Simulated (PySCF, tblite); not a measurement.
# C4H6O: protonation, part 2 of 3

tblite 0.8.0 and PySCF 2.14.0. Atoms count from 0. The steps go on from the part before.

### Step 10. Harmonic vibrations (C4H7O+, C1=CC[OH+]C1): PBE0-D3(BJ)/def2-SVP

The job: settings as JSON, then the geometry in Å.

```
{"job": {"xc": "PBE0", "basis": "def2-SVP", "d3": "d3bj", "grid": 2, "kind": "hessian"}, "charge": 1, "multiplicity": 1}
C     -0.748242     0.849871    -0.158785
C      0.547501     0.997289     0.108835
C      1.240511    -0.300236     0.320248
O      0.141372    -1.258198     0.005471
C     -1.171294    -0.574583    -0.178313
H     -1.458123     1.655858    -0.352371
H      1.084380     1.945281     0.172734
H      1.567351    -0.483749     1.356486
H      2.055209    -0.519380    -0.385175
H     -1.830208    -0.870322     0.653945
H     -1.576360    -0.932246    -1.136126
H      0.131110    -2.089130     0.512175
```

What it wrote:

```text
coarse grid: 9776 points
cycle   1  E = -231.0399450450  dE =  9.279e-01  |g| = 3.234e-01  |ddm| = 3.431e+00
cycle   2  E = -231.0469126719  dE = -6.968e-03  |g| = 2.909e-01  |ddm| = 6.448e-01
cycle   3  E = -231.0656450848  dE = -1.873e-02  |g| = 5.354e-02  |ddm| = 2.934e-01
cycle   4  E = -231.0661455923  dE = -5.005e-04  |g| = 2.207e-02  |ddm| = 4.964e-02
cycle   5  E = -231.0662397132  dE = -9.412e-05  |g| = 4.534e-03  |ddm| = 1.946e-02
cycle   6  E = -231.0662439053  dE = -4.192e-06  |g| = 4.587e-04  |ddm| = 4.074e-03
final grid: 93648 points
cycle   7  E = -231.1064884587  dE = -1.963e-05  |g| = 9.970e-03  |ddm| = 2.425e-02
cycle   8  E = -231.1064730000  dE =  1.546e-05  |g| = 1.369e-02  |ddm| = 1.595e-02
cycle   9  E = -231.1065093501  dE = -3.635e-05  |g| = 1.068e-03  |ddm| = 8.777e-03
cycle  10  E = -231.1065096136  dE = -2.635e-07  |g| = 1.290e-04  |ddm| = 9.812e-04
cycle  11  E = -231.1065096168  dE = -3.215e-09  |g| = 1.778e-05  |ddm| = 1.214e-04
cycle  12  E = -231.1065096169  dE = -6.179e-11  |g| = 4.838e-06  |ddm| = 2.500e-05
converged SCF energy = -231.1065096169

mode    cm-1
  1     167.5
  2     397.4
  3     454.5
  4     675.8
  5     748.8
  6     758.4
  7     831.6
  8     881.9
  9     966.5
 10    1007.1
 11    1012.4
 12    1027.0
 13    1043.8
 14    1113.9
 15    1187.8
 16    1194.4
 17    1298.8
 18    1326.7
 19    1400.3
 20    1427.2
 21    1473.0
 22    1482.3
 23    1737.3
 24    3094.8
 25    3096.5
 26    3178.0
 27    3179.3
 28    3253.5
 29    3270.7
 30    3767.2
ZPE 277.859  H(298)-E 292.776  G(298)-E 205.984 kJ/mol  S 291.10 J/(mol K)
```

Run time: 2.8 min. Hardware: 1 thread of Arm Neoverse V1, shared host; peak memory 1.6 GiB.

Zero-point energy 277.86 kJ/mol (xTB gave 265.71).

### Step 11. Single point (C4H7O+, C1=CC[OH+]C1): wB97X-D3(BJ)/def2-TZVP

Geometry: PBE0-D3(BJ)/def2-SVP.

The job, as its differences from that of step 10:

```diff
@@ -1,2 +1,2 @@
-{"job": {"xc": "PBE0", "basis": "def2-SVP", "d3": "d3bj", "grid": 2, "kind": "hessian"}, "charge": 1, "multiplicity": 1}
+{"job": {"kind": "sp", "xc": "wB97X", "basis": "def2-TZVP", "d3": "d3bj", "grid": 2}, "charge": 1, "multiplicity": 1}
 C     -0.748242     0.849871    -0.158785
```

What it wrote:

```text
coarse grid: 9776 points
cycle   1  E = -231.6799601688  dE =  1.230e+00  |g| = 4.252e-01  |ddm| = 2.420e+00
cycle   2  E = -231.7170397723  dE = -3.708e-02  |g| = 2.653e-01  |ddm| = 5.454e-01
cycle   3  E = -231.7306257891  dE = -1.359e-02  |g| = 5.118e-02  |ddm| = 1.553e-01
cycle   4  E = -231.7311227532  dE = -4.970e-04  |g| = 2.559e-02  |ddm| = 6.529e-02
cycle   5  E = -231.7312349517  dE = -1.122e-04  |g| = 5.015e-03  |ddm| = 1.748e-02
cycle   6  E = -231.7312412706  dE = -6.319e-06  |g| = 8.502e-04  |ddm| = 7.298e-03
final grid: 93648 points
cycle   7  E = -231.7211626919  dE = -4.692e-05  |g| = 5.793e-03  |ddm| = 2.944e-02
cycle   8  E = -231.7211628313  dE = -1.394e-07  |g| = 5.916e-03  |ddm| = 5.338e-03
cycle   9  E = -231.7211682631  dE = -5.432e-06  |g| = 3.965e-04  |ddm| = 2.314e-03
cycle  10  E = -231.7211682940  dE = -3.087e-08  |g| = 1.732e-04  |ddm| = 4.112e-04
cycle  11  E = -231.7211683018  dE = -7.772e-09  |g| = 2.540e-05  |ddm| = 1.486e-04
converged SCF energy = -231.7211683018
```

It took 9.4 s on 1 thread of Arm Neoverse V1, shared host; peak memory 0.65 GiB.

### Step 12. Single point (C4H6O): wB97X-D3(BJ)/def2-TZVP in methanol

Geometry: PBE0-D3(BJ)/def2-SVP.

The job: settings as JSON, then the geometry in Å.

```
{"job": {"kind": "sp", "xc": "wB97X", "basis": "def2-TZVP", "d3": "d3bj", "grid": 2, "solvent": "methanol"}, "charge": 0, "multiplicity": 1}
C     -0.727613     0.818160    -0.214594
C      0.566683     0.959199     0.066693
C      1.176918    -0.391906     0.279481
O      0.125374    -1.309337     0.078715
C     -1.079460    -0.637409    -0.211034
H     -1.442581     1.616347    -0.420081
H      1.121160     1.896239     0.137255
H      1.599630    -0.501388     1.298856
H      2.004174    -0.594005    -0.430220
H     -1.851076    -0.877439     0.548392
H     -1.480882    -0.973313    -1.188254
```

What it wrote:

```text
final grid: 88272 points
cycle   1  E = -231.4048637051  dE = -5.688e-04  |g| = 1.741e-02  |ddm| = 1.055e-01
cycle   2  E = -231.4049048910  dE = -4.119e-05  |g| = 1.666e-02  |ddm| = 3.380e-02
cycle   3  E = -231.4049509145  dE = -4.602e-05  |g| = 2.217e-03  |ddm| = 1.015e-02
cycle   4  E = -231.4049535115  dE = -2.597e-06  |g| = 9.960e-04  |ddm| = 7.853e-03
cycle   5  E = -231.4049538467  dE = -3.352e-07  |g| = 1.800e-04  |ddm| = 2.302e-03
cycle   6  E = -231.4049538608  dE = -1.410e-08  |g| = 3.172e-05  |ddm| = 4.687e-04
cycle   7  E = -231.4049538616  dE = -8.391e-10  |g| = 6.963e-06  |ddm| = 1.543e-04
converged SCF energy = -231.4049538616
```

Run time: 8.8 s. Hardware: 1 thread of Arm Neoverse V1, shared host; peak memory 0.72 GiB.

### Step 13. Single point (C₄H₇O+, C1=CC[OH+]C1): wB97X-D3(BJ)/def2-TZVP in methanol

Geometry: PBE0-D3(BJ)/def2-SVP.

The job: settings as JSON, then the geometry in Å.

```
{"job": {"kind": "sp", "xc": "wB97X", "basis": "def2-TZVP", "d3": "d3bj", "grid": 2, "solvent": "methanol"}, "charge": 1, "multiplicity": 1}
C     -0.748242     0.849871    -0.158785
C      0.547501     0.997289     0.108835
C      1.240511    -0.300236     0.320248
O      0.141372    -1.258198     0.005471
C     -1.171294    -0.574583    -0.178313
H     -1.458123     1.655858    -0.352371
H      1.084380     1.945281     0.172734
H      1.567351    -0.483749     1.356486
H      2.055209    -0.519380    -0.385175
H     -1.830208    -0.870322     0.653945
H     -1.576360    -0.932246    -1.136126
H      0.131110    -2.089130     0.512175
```

What it wrote:

```text
final grid: 93648 points
cycle   1  E = -231.8196804789  dE = -1.312e-03  |g| = 1.617e-02  |ddm| = 2.039e-01
cycle   2  E = -231.8197752414  dE = -9.476e-05  |g| = 9.869e-03  |ddm| = 4.810e-02
cycle   3  E = -231.8197951552  dE = -1.991e-05  |g| = 3.582e-03  |ddm| = 9.900e-03
cycle   4  E = -231.8197989992  dE = -3.844e-06  |g| = 1.297e-03  |ddm| = 7.231e-03
cycle   5  E = -231.8197994402  dE = -4.410e-07  |g| = 2.938e-04  |ddm| = 2.062e-03
cycle   6  E = -231.8197994640  dE = -2.376e-08  |g| = 3.963e-05  |ddm| = 4.513e-04
cycle   7  E = -231.8197994653  dE = -1.366e-09  |g| = 9.464e-06  |ddm| = 2.423e-04
converged SCF energy = -231.8197994653
```

It took 9.9 s on 1 thread of Arm Neoverse V1, shared host; peak memory 0.77 GiB.

### Step 14. Single point (C4H6O): wB97X-D3(BJ)/def2-TZVP in tetrahydrofuran

Geometry: PBE0-D3(BJ)/def2-SVP.

The job: settings as JSON, then the geometry in Å.

```
{"job": {"kind": "sp", "xc": "wB97X", "basis": "def2-TZVP", "d3": "d3bj", "grid": 2, "solvent": "tetrahydrofuran"}, "charge": 0, "multiplicity": 1}
C     -0.727613     0.818160    -0.214594
C      0.566683     0.959199     0.066693
C      1.176918    -0.391906     0.279481
O      0.125374    -1.309337     0.078715
C     -1.079460    -0.637409    -0.211034
H     -1.442581     1.616347    -0.420081
H      1.121160     1.896239     0.137255
H      1.599630    -0.501388     1.298856
H      2.004174    -0.594005    -0.430220
H     -1.851076    -0.877439     0.548392
H     -1.480882    -0.973313    -1.188254
```

What it wrote:

```text
final grid: 88272 points
cycle   1  E = -231.4039911308  dE = -4.009e-04  |g| = 1.486e-02  |ddm| = 8.961e-02
cycle   2  E = -231.4040168950  dE = -2.576e-05  |g| = 1.453e-02  |ddm| = 2.726e-02
cycle   3  E = -231.4040516782  dE = -3.478e-05  |g| = 1.738e-03  |ddm| = 8.619e-03
cycle   4  E = -231.4040532284  dE = -1.550e-06  |g| = 8.145e-04  |ddm| = 5.967e-03
cycle   5  E = -231.4040534546  dE = -2.262e-07  |g| = 1.565e-04  |ddm| = 1.892e-03
cycle   6  E = -231.4040534653  dE = -1.061e-08  |g| = 2.695e-05  |ddm| = 4.087e-04
cycle   7  E = -231.4040534659  dE = -6.195e-10  |g| = 5.446e-06  |ddm| = 1.315e-04
converged SCF energy = -231.4040534659
```

Wall time 8.9 s (1 thread of Arm Neoverse V1, shared host); peak memory 0.72 GiB.

### Step 15. Single point (C₄H₇O+, C1=CC[OH+]C1): wB97X-D3(BJ)/def2-TZVP in tetrahydrofuran

Geometry: PBE0-D3(BJ)/def2-SVP.

The job: settings as JSON, then the geometry in Å.

```
{"job": {"kind": "sp", "xc": "wB97X", "basis": "def2-TZVP", "d3": "d3bj", "grid": 2, "solvent": "tetrahydrofuran"}, "charge": 1, "multiplicity": 1}
C     -0.748242     0.849871    -0.158785
C      0.547501     0.997289     0.108835
C      1.240511    -0.300236     0.320248
O      0.141372    -1.258198     0.005471
C     -1.171294    -0.574583    -0.178313
H     -1.458123     1.655858    -0.352371
H      1.084380     1.945281     0.172734
H      1.567351    -0.483749     1.356486
H      2.055209    -0.519380    -0.385175
H     -1.830208    -0.870322     0.653945
H     -1.576360    -0.932246    -1.136126
H      0.131110    -2.089130     0.512175
```

What it wrote:

```text
final grid: 93648 points
cycle   1  E = -231.8087417969  dE = -9.377e-04  |g| = 1.373e-02  |ddm| = 1.748e-01
cycle   2  E = -231.8088032196  dE = -6.142e-05  |g| = 8.665e-03  |ddm| = 3.877e-02
cycle   3  E = -231.8088178427  dE = -1.462e-05  |g| = 2.868e-03  |ddm| = 7.923e-03
cycle   4  E = -231.8088201326  dE = -2.290e-06  |g| = 1.060e-03  |ddm| = 5.472e-03
cycle   5  E = -231.8088204255  dE = -2.929e-07  |g| = 2.440e-04  |ddm| = 1.716e-03
cycle   6  E = -231.8088204417  dE = -1.615e-08  |g| = 3.210e-05  |ddm| = 3.547e-04
cycle   7  E = -231.8088204426  dE = -8.773e-10  |g| = 8.174e-06  |ddm| = 1.765e-04
converged SCF energy = -231.8088204426
```

Run time: 10 s. Hardware: 1 thread of Arm Neoverse V1, shared host; peak memory 0.77 GiB.

### Step 16. Geometry optimisation with GFN2-xTB

This step treats C4H7O+, `[CH+]1CCOC1`.

The job: settings as JSON, then the geometry in Å.

```
{"job": {"kind": "relax", "xc": "GFN2-xTB", "basis": "xTB"}, "charge": 1, "multiplicity": 1}
C     -0.711400     0.812000    -0.219900
C      0.556000     0.967900     0.043700
C      1.194400    -0.399500     0.282700
O      0.122900    -1.294700     0.058100
C     -1.082700    -0.641200    -0.199700
H     -1.453600     1.614600    -0.428900
H      1.121600     1.902100     0.126200
H      1.611100    -0.492400     1.303900
H      2.013200    -0.600800    -0.431400
H     -1.860400    -0.880100     0.553700
H     -1.487800    -0.977300    -1.195100
H     -0.919300     0.901800     0.825400
```

What it wrote:

```text
step      E/eV     max force
  0    -425.43986    6.194
  1    -425.80845    3.419
  2    -426.00158    1.617
  3    -426.14994    1.297
  4    -426.26535    1.506
  5    -426.34413    1.057
  6    -426.39358    0.661
  7    -426.43878    0.769
  8    -426.48130    0.937
  9    -426.53300    0.658
 10    -426.56903    0.456
 11    -426.59308    0.333
 12    -426.60770    0.279
 13    -426.61579    0.238
 14    -426.62043    0.158
 15    -426.62371    0.132
 16    -426.62648    0.141
 17    -426.62893    0.118
 18    -426.63114    0.134
 19    -426.63333    0.128
 20    -426.63559    0.116
 21    -426.63772    0.133
 22    -426.63968    0.144
 23    -426.64173    0.140
 24    -426.64427    0.145
 25    -426.64726    0.163
 26    -426.65020    0.159
 27    -426.65257    0.124
 28    -426.65450    0.108
 29    -426.65630    0.144
 30    -426.65812    0.119
 31    -426.65970    0.105
 32    -426.66096    0.095
 33    -426.66190    0.085
 34    -426.66265    0.077
 35    -426.66310    0.041
 36    -426.66330    0.035
 37    -426.66341    0.028
 38    -426.66351    0.025
 39    -426.66359    0.023
 40    -426.66364    0.018
 41    -426.66367    0.014
 42    -426.66369    0.014
 43    -426.66373    0.015
 44    -426.66377    0.018
 45    -426.66381    0.016
 46    -426.66385    0.019
 47    -426.66389    0.018
 48    -426.66394    0.016
 49    -426.66398    0.017
 50    -426.66403    0.021
 51    -426.66410    0.025
 52    -426.66421    0.031
 53    -426.66436    0.030
 54    -426.66452    0.030
 55    -426.66464    0.030
 56    -426.66476    0.031
 57    -426.66490    0.036
 58    -426.66512    0.044
 59    -426.66540    0.047
 60    -426.66563    0.028
 61    -426.66573    0.022
 62    -426.66577    0.017
 63    -426.66579    0.014
 64    -426.66580    0.012
 65    -426.66581    0.009
```

Relaxation path: (not every step is listed)

```tsv
step	energy from step 0 (eV)	largest force (eV/Å)
0	0.0000	6.1944
1	-0.3686	3.4188
2	-0.5617	1.6172
3	-0.7101	1.2966
4	-0.8255	1.5062
5	-0.9043	1.0569
6	-0.9537	0.6611
7	-0.9989	0.7691
8	-1.0414	0.9369
13	-1.1759	0.2382
18	-1.1913	0.1343
23	-1.2019	0.1402
28	-1.2146	0.1076
33	-1.2220	0.0852
38	-1.2236	0.0253
43	-1.2239	0.0154
48	-1.2241	0.0159
53	-1.2245	0.0305
58	-1.2253	0.0442
60	-1.2258	0.0280
61	-1.2259	0.0222
62	-1.2259	0.0168
63	-1.2259	0.0141
64	-1.2259	0.0119
65	-1.2260	0.0094
```

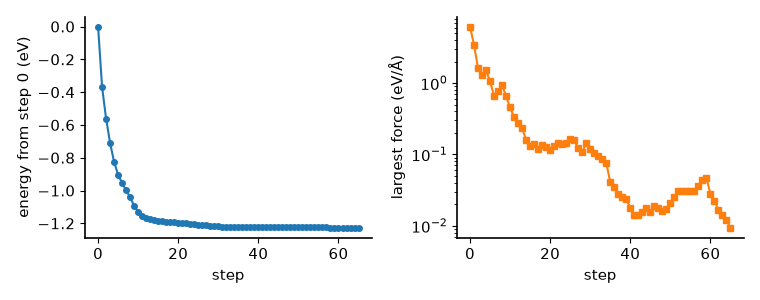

Energy and force, step by step.

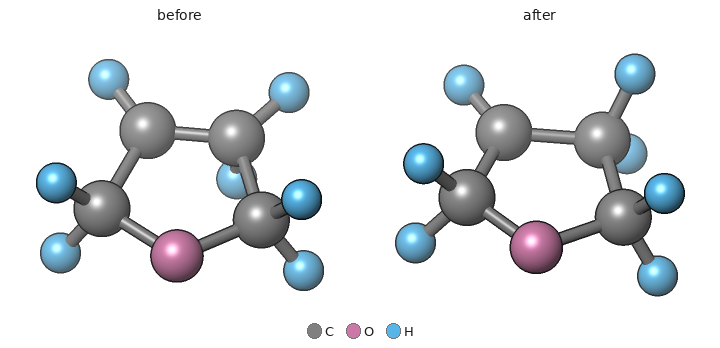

The geometry before (left) and after (right).

Distances of close pairs at the start and the end, largest changes first:

```tsv
bond	before (Å)	after (Å)	change (Å)
C0–C1	1.304	1.440	+0.136
C1–C2	1.528	1.426	-0.102
C0–C4	1.500	1.547	+0.047
O3–C4	1.395	1.436	+0.040
C2–O3	1.414	1.374	-0.040
C4–H10	1.126	1.093	-0.033
C0–H11	1.070	1.101	+0.032
C1–H6	1.095	1.079	-0.016
```

The final coordinates are the input of the step that follows.

### Step 17. Infrared spectrum with GFN2-xTB

The job: settings as JSON, then the geometry in Å.

```
{"job": {"kind": "ir", "xc": "GFN2-xTB", "basis": "xTB"}, "charge": 1, "multiplicity": 1}
C     -0.820845     0.846459     0.019864
C      0.604341     0.918573     0.209692
C      1.160968    -0.393676     0.188913
O      0.167327    -1.323487    -0.003186
C     -1.103199    -0.666822    -0.129513
H     -1.138556     1.454298    -0.841378
H      1.172855     1.825646     0.347332
H      1.746370    -0.611076     1.109963
H      1.957427    -0.487817    -0.583178
H     -1.765213    -1.053444     0.649633
H     -1.524520    -0.922482    -1.105366
H     -1.353061     1.326163     0.855909
```

What it wrote:

```text
mode    cm-1     km/mol
  1      59.6     12.54
  2     228.8     72.13
  3     502.9      0.97
  4     686.5     35.39
  5     704.1      2.02
  6     778.1      0.03
  7     806.6      7.70
  8     924.8      4.22
  9     939.4    279.26
 10     956.0     37.65
 11    1000.4      1.44
 12    1003.1      0.26
 13    1040.8     48.04
 14    1074.6      7.44
 15    1110.9    201.24
 16    1155.8     43.48
 17    1161.6      0.08
 18    1200.3    504.32
 19    1252.4    115.53
 20    1306.2     16.98
 21    1315.9     46.17
 22    1370.7     11.34
 23    1469.3     10.98
 24    2685.5     71.78
 25    2770.3     61.67
 26    2837.7     44.65
 27    2899.6     79.01
 28    2963.5      0.44
 29    2981.9      0.83
 30    3091.2     33.43
ZPE 252.881  H(298)-E 268.954  G(298)-E 179.696 kJ/mol  S 299.37 J/(mol K)
```

The strongest bands and the atoms that carry them (share of the mass-weighted mode):

```tsv
cm⁻¹	km/mol	atoms
229	72.1	H8 27 %, H7 26 %, C1 15 %
939	279.3	O3 29 %, C4 21 %
1111	201.2	O3 28 %, C2 25 %, H6 11 %
1200	504.3	H7 32 %, H8 31 %
1252	115.5	C0 33 %, H5 19 %, H11 19 %, C1 11 %
2686	71.8	H8 49 %, H7 43 %
2770	61.7	H7 50 %, H8 44 %
2900	79.0	H5 49 %, H11 46 %
```

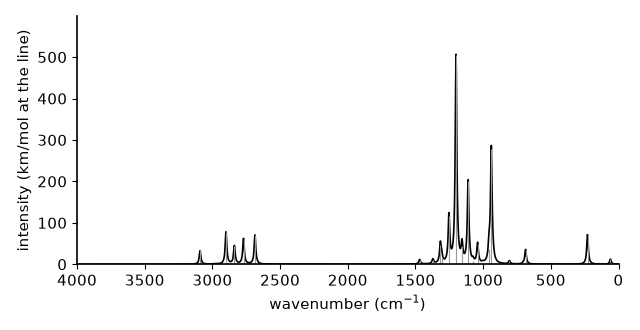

The infrared spectrum from these modes, unscaled. Lines are broadened to a width of 14 cm⁻¹ (Lorentzian).

### Step 18. Optimising the geometry at PBE0-D3(BJ)/def2-SVP

This step treats C₄H₇O+, `[CH+]1CCOC1`.

The job, as its differences from that of step 17:

```diff
@@ -1,2 +1,2 @@
-{"job": {"kind": "ir", "xc": "GFN2-xTB", "basis": "xTB"}, "charge": 1, "multiplicity": 1}
+{"job": {"xc": "PBE0", "basis": "def2-SVP", "d3": "d3bj", "grid": 1, "kind": "geom"}, "charge": 1, "multiplicity": 1}
 C     -0.820845     0.846459     0.019864
```

What it wrote:

```text
step   0  E = -231.06956040  max force = 0.018417
step   1  E = -231.07166248  max force = 0.004924
step   2  E = -231.07191253  max force = 0.001726
step   3  E = -231.07195560  max force = 0.001362
step   4  E = -231.07221456  max force = 0.003120
step   5  E = -231.07127175  max force = 0.020646
step   6  E = -231.07297248  max force = 0.010471
step   7  E = -231.07101039  max force = 0.022699
step   8  E = -231.07345980  max force = 0.014806
step   9  E = -231.07526213  max force = 0.010421
step  10  E = -231.07690519  max force = 0.016653
step  11  E = -231.07619679  max force = 0.069280
step  12  E = -231.08219129  max force = 0.033703
step  13  E = -231.09307348  max force = 0.055003
step  14  E = -231.06621309  max force = 0.193642
step  15  E = -231.09670603  max force = 0.070179
step  16  E = -231.10524416  max force = 0.053623
step  17  E = -231.11576032  max force = 0.037731
step  18  E = -231.11948953  max force = 0.050891
step  19  E = -231.12976151  max force = 0.017280
step  20  E = -231.13279030  max force = 0.026893
step  21  E = -231.12831356  max force = 0.029755
step  22  E = -231.13537636  max force = 0.012338
step  23  E = -231.13660913  max force = 0.004492
step  24  E = -231.13677466  max force = 0.001572
step  25  E = -231.13682114  max force = 0.001262
step  26  E = -231.13685214  max force = 0.001087
step  27  E = -231.13687144  max force = 0.000767
step  28  E = -231.13689069  max force = 0.000458
step  29  E = -231.13690237  max force = 0.000354
optimisation converged
```

Wall time 1.9 min (1 thread of Arm Neoverse V1, shared host).

Relaxation path: (the energy doesn't fall at every step)

```tsv
step	energy from step 0 (eV)	largest force component (eV/Å)
0	0.0000	0.9470
1	-0.0572	0.2532
2	-0.0640	0.0888
3	-0.0652	0.0700
4	-0.0722	0.1604
5	-0.0466	1.0617
6	-0.0928	0.5384
7	-0.0395	1.1672
8	-0.1061	0.7614
9	-0.1552	0.5359
10	-0.1999	0.8563
11	-0.1806	3.5625
12	-0.3437	1.7331
13	-0.6398	2.8284
14	0.0911	9.9575
15	-0.7387	3.6088
16	-0.9710	2.7574
17	-1.2572	1.9402
18	-1.3586	2.6169
19	-1.6382	0.8886
20	-1.7206	1.3829
21	-1.5988	1.5301
22	-1.7909	0.6344
23	-1.8245	0.2310
24	-1.8290	0.0808
25	-1.8303	0.0649
26	-1.8311	0.0559
27	-1.8316	0.0394
28	-1.8322	0.0236
29	-1.8325	0.0182
```

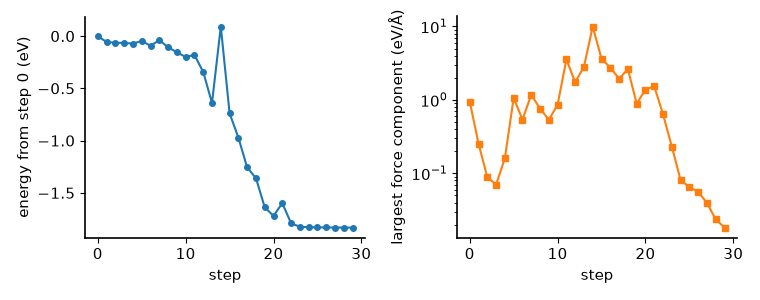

Energy and force, step by step.

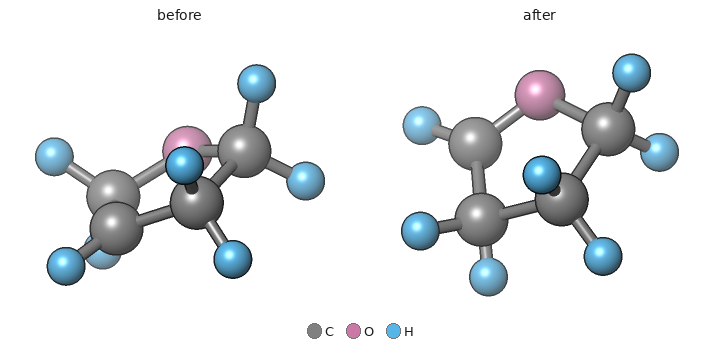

Before and after, at one scale.

Close pairs (by a distance rule), those that changed most:

```tsv
bond	before (Å)	after (Å)	change (Å)
C1–H8	2.107	1.111	-0.995
C2–H8	1.113	2.073	+0.960
C2–O3	1.374	1.248	-0.126
C0–C1	1.440	1.535	+0.096
O3–C4	1.436	1.488	+0.052
C1–C2	1.426	1.463	+0.037
C0–C4	1.547	1.523	-0.023
C1–H6	1.079	1.103	+0.023
```

The next job starts from the end point, and lists it.

```tsv
at the end point	value
point group (found at 0.08 Å tolerance)	C1
rotational constants (GHz, main isotopes)	7.694, 7.438, 4.114
```

(Continued in part 3 of 3.)
